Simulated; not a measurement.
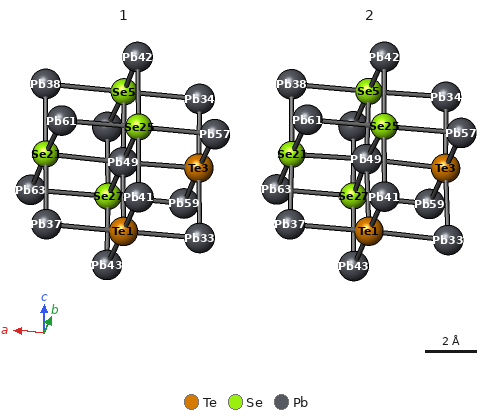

Two geometries of solid Te₄Se₂₈Pb₃₂ (a generated structure), drawn at one scale. One is the start of a relaxation, the other its converged end. Style: ball-and-stick. Shown: the atoms within 5.0 Å of the atom that moves most (axes of the cell of the calculation (origin shifted)), from a free direction.

Computed with DFT, PBEsol, PAW, plane waves. Set-up: plane-wave cutoff 420 eV; k-point mesh 1 × 1 × 1; mesh shifted by (0.25, 0.25, 0.25); no spin polarisation; cell relaxed at fixed shape; force threshold 0.03 eV/Å; at most 80 steps.

Which of the two is the end point?

Structure 2 is the relaxed one. The energy falls by 0.631 eV per cell of the calculation in 3 geometry steps. Largest force component: 0.84 eV/Å at the start, 0.02 eV/Å at the end. The pressure goes from 0.28 to 0.04 GPa. The largest moves relative to the cell, 0.16 Å, are those of Pb atoms. Largest moves by element: Pb 0.16 Å, Se 0.05 Å, Te 0.04 Å. The drawn cell changes as follows: a = b = c 12.282 → 12.290 Å (+0.1 %); the volume changes by +0.2 %. Near-neighbour distances that change, for instance: Pb–Te 3.029 → 3.163 Å, Pb–Te 3.015 → 3.144 Å, Pb–Se 3.100 → 2.985 Å, Pb–Te 3.053 → 3.168 Å. Among the angles between lasting bonds that change: Te–Pb–Te 90.6° → 86.6°, Se–Pb–Se 89.5° → 93.5°, Se–Pb–Se 178.9° → 175.5°. The space group stays P1 (No. 1).

Time and hardware: the run behind this (64 atoms in its input) took 32 s of wall time on one NVIDIA H100 GPU, with 4 threads of AMD EPYC 7R13. Command: `dft run in.yaml --threads 4 --pin off --max-ram 61750MiB --runs-dir r --events-out ev --progress --plain --backend cuda --devices 0, --max-vram 37GiB`. The host was shared with other jobs. The program was a development build.
